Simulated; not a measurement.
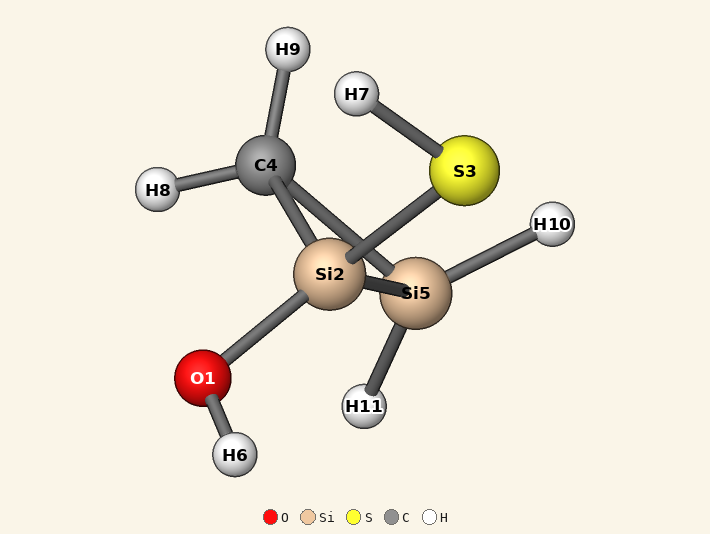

Harmonic vibrations computed with RKS PBE0-D4/def2-TZVP at a stationary point of the same level.

**How many imaginary frequencies does it have?**

A minimum: no imaginary frequency, and the lowest mode lies at 95 cm⁻¹.

**List the wavenumbers.**

27 modes: 95, 153, 190, 220, 248, 301, 411, 416, 439, 499, 564, 642, 678, 733, 789, 844, 872, 889, 910, 952, 1352, 2228, 2249, 2680, 3109, 3190, 3903 cm⁻¹.

Time and hardware: a run of the PBE0-D4/def2-TZVP vibrational analysis behind this (11 atoms in its input) took 2.9 min (wall time) on 4 threads of Arm Neoverse V2. The host was shared with other jobs. The program was a development build.
